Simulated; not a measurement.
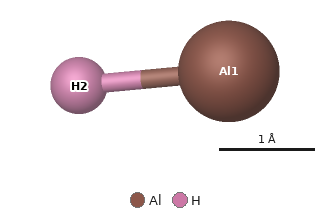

**Figure 1.** The structure as given in the input (ball-and-stick view, seen at a tilt; atoms are numbered from 1 in the order of the input). Sticks mark near contacts. Bond lengths as drawn: Al–H 1.66 Å.

# Single-point calculation, with input and output: AlH (charge +1)

System: AlH, charge +1, multiplicity 2.
Method: r2SCAN0/cc-pVTZ, UKS.

The geometry is that of the parent species in another charge or spin state. The geometry comes from this level: PBE0-D4/def2-TZVP.

### The input
```yaml
basis:
  gaussian: {orbitals: cc-pVTZ}
crystal:
  periodic: [false, false, false]
  atoms:
    - {symbol: Al, position_ang: [-0.000000, 0.000000, -0.025640]}
    - {symbol: H, position_ang: [0.000000, -0.000000, 1.639110]}
hamiltonian: {xc: {name: r2SCAN0}}
total_charge: 1
accuracy: high
magnetization: {spin_polarized: true, initial_magnetization: 1}
```

Hardware: 1 thread of Arm Neoverse V2, 24 GiB of memory available, shared host.

Launch command:
```bash
dft run input.yaml --threads 1 --pin off --max-ram 3480MiB --events-out events.jsonl --progress --plain --runs-dir runs
```

### The program's output
```
Functional definition: r2SCAN0
  name "r2SCAN0"
  parameter a = 0.25
  parameter k0 = 0.174
  parameter k1 = 0.065
  parameter a1 = 4.9479
  exchange = (1 - a)*r2scan_x(k0 = k0, k1 = k1, a1 = a1) + a*exact_x
  correlation = r2scan_c
629 factors; integrals over basis functions are off by at most 3.7e-9 eV
mean field evaluation 1: about -6601.8055 eV, gradient 8.8e0 eV
mean field evaluation 2: about -6602.4986 eV, gradient 4.7e0 eV
mean field evaluation 4: about -6602.7540 eV, gradient 3.1e-1 eV
mean field evaluation 8: about -6602.7535 eV, gradient 3.4e-2 eV
mean field evaluation 16: about -6602.7536 eV, gradient 1.2e-6 eV
mean field -6602.75357157 eV, -242.6467182481 hartree, gradient 2.0e-8 eV, S^2 0.769213; 0 other end points of the search recorded, 0 dependent functions left out
reference -6602.75357445 eV, -242.6467183539 hartree; 7, 6 occupied and 41, 42 virtual orbitals, 629 factors
Total energy: -6602.75357445 eV, -242.6467183539 hartree
```

### Summary

```csv
quantity,value
outcome,converged
total energy,−242.646718 hartree
basis functions,48
⟨S²⟩,0.769
SCF solution under orbital rotations,stable
wall time,2.9 s
peak memory,0.16 GiB
```
